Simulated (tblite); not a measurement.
**Frequency calculation of C$_{5}$H$_{14}$N$_{2}$Si$_{2}$**

System: C$_{5}$H$_{14}$N$_{2}$Si$_{2}$, SMILES CCN([SiH3])[SiH2]CCC#N.
Method: GFN2-xTB harmonic vibrations, gas phase (tblite 0.8.0).

It belongs to a series of runs on one base structure; here: Si replaced by C.

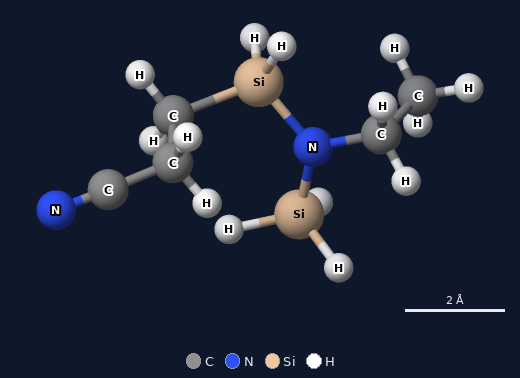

Fig. 1: The structure as given in the input (ball-and-stick view, seen at a tilt).

## Input
```
{"job": {"kind": "ir", "xc": "GFN2-xTB", "basis": "xTB"}, "charge": 0, "multiplicity": 1}
C     -3.140319    -0.108390     0.497529
C     -1.846008     0.492488     1.030255
N     -0.719036     0.318498     0.129197
Si    -0.589022     1.481889    -1.162761
Si     0.035199    -1.244594     0.126692
C      1.862856    -1.070988    -0.360865
C      2.604556    -0.077957     0.538001
C      3.966373     0.080182     0.102023
N      5.041934     0.183934    -0.273565
H     -3.018143    -1.177628     0.342683
H     -3.949108     0.055384     1.205769
H     -3.405271     0.352310    -0.450584
H     -1.991976     1.561768     1.205583
H     -1.604839     0.025330     1.988735
H     -0.800662     2.788533    -0.535550
H      0.752706     1.368308    -1.723550
H     -1.585610     1.266363    -2.219679
H     -0.599176    -2.208218    -0.784700
H     -0.039441    -1.728321     1.511960
H      1.957867    -0.754572    -1.399069
H      2.343799    -2.046816    -0.292105
H      2.112387     0.898273     0.506258
H      2.606181    -0.428792     1.573698
```

The first line tells a small driver script what to run in tblite; the rest is the geometry in Å.

Command:
```bash
OMP_NUM_THREADS=1 python <driver script> task.json out
```

## Output
```
mode    cm-1     km/mol
  1      28.9      0.90
  2      31.8      0.55
  3      40.0      3.85
  4      70.6      1.96
  5     107.1      1.66
  6     132.9      5.00
  7     168.4      2.02
  8     174.4      1.21
  9     203.0      0.51
 10     218.8      0.53
 11     288.4      2.83
 12     341.7      1.56
 13     387.4      3.92
 14     431.1      0.45
 15     490.4     46.57
 16     508.7     22.94
 17     565.7      9.93
 18     579.2     91.68
 19     612.5     41.80
 20     623.2     47.66
 21     689.0     50.97
 22     747.0    169.30
 23     763.2     92.51
 24     782.5    313.65
 25     792.9    153.66
 26     796.5    247.01
 27     823.7     98.55
 28     830.3    368.23
 29     898.6      9.97
 30     959.2    216.49
 31     976.7     50.75
 32     985.3      9.43
 33    1067.6      3.20
 34    1084.3      7.32
 35    1097.7     11.88
 36    1154.2    174.51
 37    1171.2     82.05
 38    1210.8     33.31
 39    1244.1      3.58
 40    1282.8     16.23
 41    1315.6      0.77
 42    1342.4     13.17
 43    1400.5     10.50
 44    1429.9      3.87
 45    1488.9      3.86
 46    1490.3      4.96
 47    1493.4      0.15
 48    1501.2      0.91
 49    2190.9     96.90
 50    2204.6    695.66
 51    2219.7    205.03
 52    2241.7    274.39
 53    2293.3    291.62
 54    2408.0    244.12
 55    2937.2     41.98
 56    2951.4     10.01
 57    2952.2     46.83
 58    2964.0     14.02
 59    2992.3     57.31
 60    3008.6     26.26
 61    3032.8     35.79
 62    3038.4     40.91
 63    3042.8     26.38
```

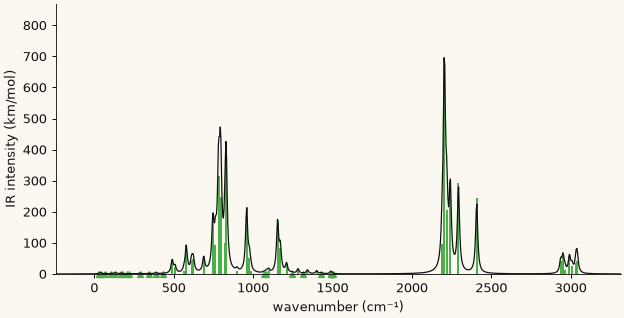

Fig. 2: Harmonic infrared spectrum, unscaled: sticks (degenerate modes added up, dark ones marked on the axis) with a Lorentzian envelope of 16 cm⁻¹ full width, scaled to the tallest stick. 63 modes from 29 to 3043 cm⁻¹, none imaginary. The strongest line is at 2205 cm⁻¹ (696 km/mol).

## Summary

| quantity | value |
| --- | --- |
| outcome | converged |
| total energy | −739.0537 eV |
| zero-point energy | 110.5090 kcal/mol |
| hardware | 1 CPU thread, shared host |
| wall time | 1.3 s |
| peak memory | 0.18 GiB |

Hardware used: one thread of Arm Neoverse V1. The machine was shared with other jobs.
